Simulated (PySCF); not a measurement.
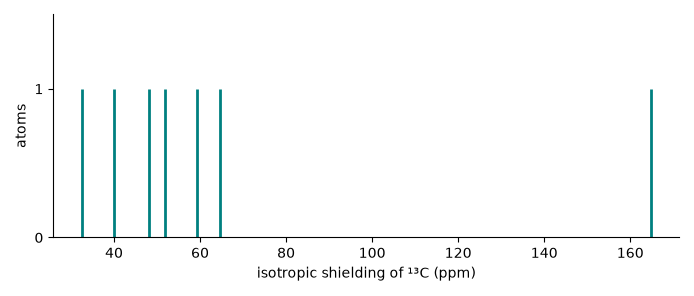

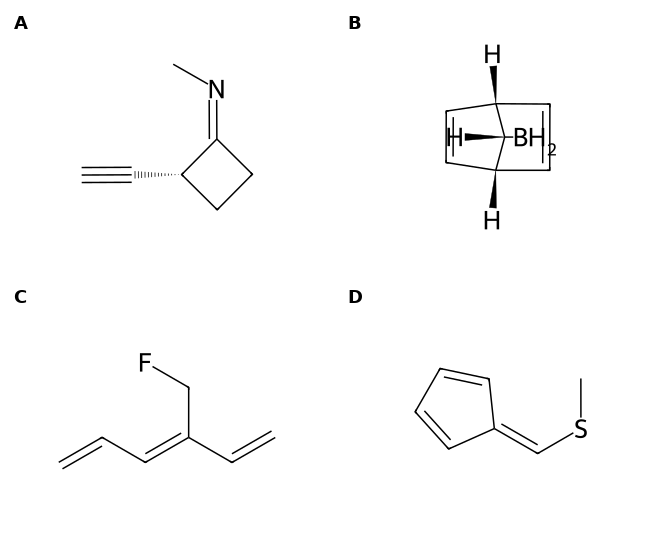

The sticks are computed shieldings of one of the molecules, for one fixed geometry (GFN2-xTB) with near-equal lines merged to their mean. Low shielding means a high chemical shift. Method: GIAO PBE0/pcSseg-1 NMR shielding, non-relativistic, gas phase (PySCF 2.14.0).

> Match the spectrum to a structure.

D, `CSC=C1C=CC=C1`. Its 7 C atoms give lines at 32.5, 39.9, 48.1, 51.8, 59.4, 64.5, 164.8 ppm.

The geometry is semi-empirical. Around B such bond lengths and angles can be off by a tenth of an ångström or more and by several degrees, and values that hang on the shape move with them.

Timing: 4 timed runs behind this (PBE0/pcSseg-1 NMR shielding; inputs of 16 to 17 atoms) took 24 to 42 s of wall time each, on one thread of Arm Neoverse N1 or Arm Neoverse V1. The hosts were shared with other jobs, which can slow a run.
